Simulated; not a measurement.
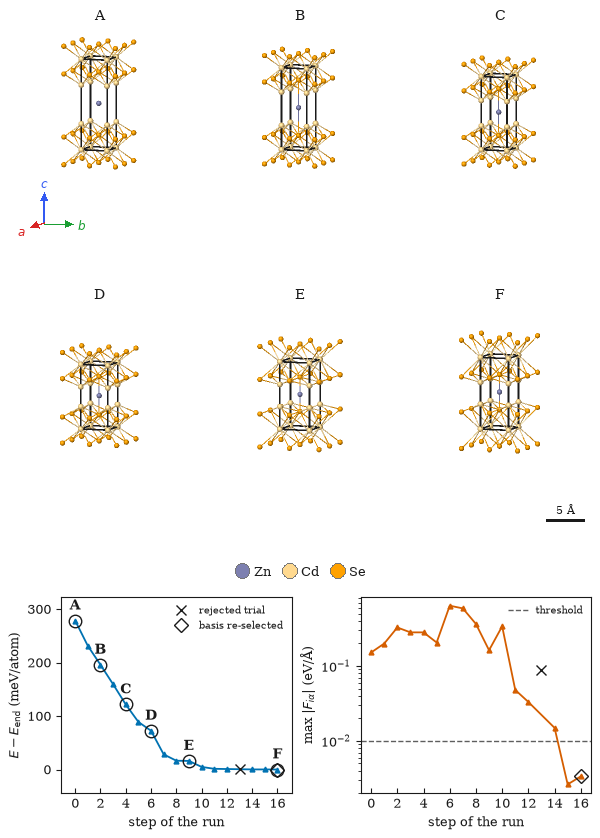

Frames of a relaxation of a crystal of ZnCd₃Se₂ (a generated structure, set up in P4/mmm), marked on the history of the run. The picture is a ball-and-stick view of the cell of the calculation, seen slightly off an axis.

Level of theory: DFT PBE, scalar-relativistic, plane waves, PAW.

Input
```yaml
crystal:
  lattice:
    - [3.663933, 0.0, 0.0]
    - [0.0, 3.663933, 0.0]
    - [0.0, 0.0, 12.2478228]
  atoms:
    - { symbol: Zn, position: [0.5, 0.5, 0.5] }
    - { symbol: Cd, position: [0.0, 0.0, 0.0] }
    - { symbol: Cd, position: [0.0, 0.0, 0.71455228] }
    - { symbol: Cd, position: [0.0, 0.0, 0.28544772] }
    - { symbol: Se, position: [0.5, 0.5, 0.84736025] }
    - { symbol: Se, position: [0.5, 0.5, 0.15263975] }
basis:
  ecutwfc: 420
kpoints:
  mp_grid: { grid: [10, 10, 4] }
hamiltonian:
  xc: pbe
scf:
  occupations: { method: gaussian, width: 0.1 }
output:
  forces: true
  stress: true
  eigenvalues: true
relax:
  adjacent_minimum: "off"
  f_tol: 0.01
  max_steps: 80
  cell: { stress_tol: 0.05 }
```

Launched with:
```bash
dft run input.yaml --threads 1 --pin off --max-ram 2560MiB --backend cpu --events-out ev --progress --plain --runs-dir out
```

**What happens along the run?**

After 14 accepted moves (16 points after the start) the energy has fallen by 279 meV per atom. The largest force component goes from 0.15 to 0.0034 eV/Å. The pressure goes from −3.88 to 0.02 GPa. The line search rejected the trial step at point 13 of the run, counted from 0. At 1 point the geometry stayed and the basis and grid were re-selected for the new cell (energy shift of 0.1 meV per atom at most each time). The largest moves relative to the cell, 0.99 Å, are those of Se5 and Se6. Se6 goes along +c. Largest moves by element: Se 0.99 Å, Cd 0.61 Å. Zn stays in place. The volume changes by −6.2 %, with a = b 3.664 → 3.991 Å (+8.9 %), c 12.248 → 9.679 Å (−21.0 %). Some distances before and after: Zn1–Se5 4.254 → 2.370 Å, Cd2–Se5 3.195 → 3.750 Å, Cd3–Se5 3.059 → 2.964 Å. New near contacts form, among them: Zn1–Se5 (4.25 → 2.37 Å), Zn1–Se6 (4.25 → 2.37 Å). Among the angles between lasting bonds that change: Se5–Cd3–Se5 115.8° → 144.4°, Cd3–Se5–Cd3 115.8° → 144.4°, Cd3–Se5–Cd3 73.6° → 84.6°. The space group stays P4/mmm (No. 123). The run took 18 min on 1 thread of Arm Neoverse V1, with other jobs on the host, peak memory 0.74 GiB. Energy changes below include the shifts from bases selected anew. From step 0 to 2: Cd atoms move most (0.12 Å), volume −14.2 %, energy −82.7 meV per atom. From step 2 to 4: Cd atoms move most (0.30 Å), volume −6.9 %, energy −74.2 meV per atom. From step 4 to 6: Se atoms move most (0.20 Å), volume −1.5 %, energy −49.2 meV per atom. From step 6 to 9: Se atoms move most (0.38 Å), volume +25.0 %, energy −56.4 meV per atom. From step 9 to 16: Cd atoms move most (0.12 Å), volume −4.6 %, energy −16.0 meV per atom.

```tsv
step	E − E(0), meV/atom	largest force component, eV/Å	pressure, GPa	volume, Å³/atom	note
0	0.00	0.1516	-3.88	27.403	
1	-47.32	0.1996	-1.36	25.146	
2	-82.68	0.3269	0.00	23.500	
3	-119.14	0.2813	0.43	22.507	
4	-156.91	0.2812	0.61	21.889	
5	-189.62	0.2059	1.08	21.461	
6	-206.09	0.6387	2.49	21.560	
7	-250.26	0.5876	0.18	23.375	
8	-262.11	0.3641	2.71	23.614	
9	-262.52	0.1624	-1.73	26.943	
10	-273.69	0.3386	-0.60	25.167	
11	-277.25	0.0479	0.20	25.276	
12	-277.66	0.0331	0.09	25.403	
13	-277.31	0.0878	0.34	25.926	rejected
14	-278.42	0.0150	-0.07	25.745	
15	-278.45	0.0026	-0.01	25.692	
16	-278.55	0.0034	0.02	25.692	same geometry, new basis
```

Limits of the set-up: without a dispersion correction the spacing of layers or molecules that only dispersion holds together is unreliable.
